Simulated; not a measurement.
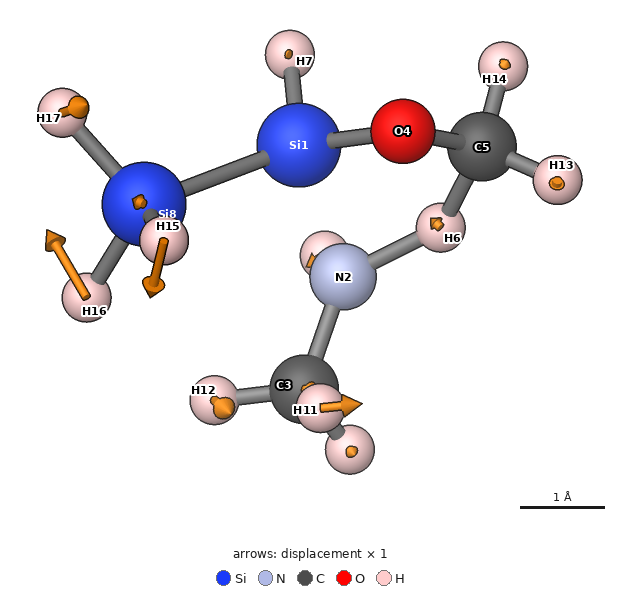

This is a constrained relaxation of C₂H₁₁NOSi₂. The starting structure is drawn; orange arrows show the displacements, at their true length. The two geometries are superimposed by the best rigid fit.

Style: ball-and-stick. Shown at a tilt.

The reaction that was planned forms N2–H6, Si1–C5 and breaks Si1–N2, C5–H6 (atoms numbered from 1 in input order).

All numbers below come from RKS PBE0-D4/def2-SVP.

Input
```yaml
crystal:
  periodic: [false, false, false]
  atoms:
    - {symbol: Si, position_ang: [-0.265800, 1.055700, -0.123600]}
    - {symbol: N, position_ang: [0.786100, -0.667400, -0.765200]}
    - {symbol: C, position_ang: [0.325300, -1.976000, -0.346700]}
    - {symbol: O, position_ang: [0.534700, 1.582600, 1.134900]}
    - {symbol: C, position_ang: [1.804500, 1.316500, 0.539400]}
    - {symbol: H, position_ang: [1.711000, 0.133600, -0.183700]}
    - {symbol: H, position_ang: [-0.066000, 1.884100, -1.320100]}
    - {symbol: Si, position_ang: [-2.362000, 0.356300, 0.455500]}
    - {symbol: H, position_ang: [0.914000, -0.648300, -1.770000]}
    - {symbol: H, position_ang: [1.094600, -2.727200, -0.546900]}
    - {symbol: H, position_ang: [0.138700, -1.951900, 0.726100]}
    - {symbol: H, position_ang: [-0.597000, -2.286200, -0.851200]}
    - {symbol: H, position_ang: [2.497800, 1.148800, 1.367100]}
    - {symbol: H, position_ang: [2.151500, 2.187400, -0.016600]}
    - {symbol: H, position_ang: [-2.615100, 0.252100, 1.895400]}
    - {symbol: H, position_ang: [-2.702300, -0.954200, -0.108800]}
    - {symbol: H, position_ang: [-3.349900, 1.294000, -0.085400]}
basis:
  gaussian: {orbitals: def2-SVP}
hamiltonian: {xc: pbe0, dispersion: d4}
relax: {f_tol: 0.08, max_steps: 120, escape_saddle: false, constraints: [{distance: [1, 5]}, {distance: [0, 4]}, {distance: [0, 1]}, {distance: [4, 5]}]}
```

**What happened in the run?**

The optimiser took 15 steps. H16 moves most after the best rigid fit: 1.08 Å. By element the largest moves are H 1.08 Å, C 0.27 Å, Si 0.20 Å, N 0.07 Å, O 0.04 Å. Among the contacts that change: Si1–H6 2.182 → 2.036 Å, Si1–Si8 2.284 → 2.348 Å, Si1–O4 1.582 → 1.634 Å, O4–C5 1.428 → 1.461 Å. Bond angles that change, for instance: H7–Si1–Si8 120.3° → 114.4°, H6–C5–H14 115.9° → 121.3°, Si1–Si8–H16 112.9° → 108.5°. Among other motions, torsion angles change about Si1–Si8 by about 40°. The run took about 14 s of wall time on a shared GPU.

Hardware used: one NVIDIA H100 GPU, with 3 threads (processor not recorded). The GPU was shared, and the program was a development build.
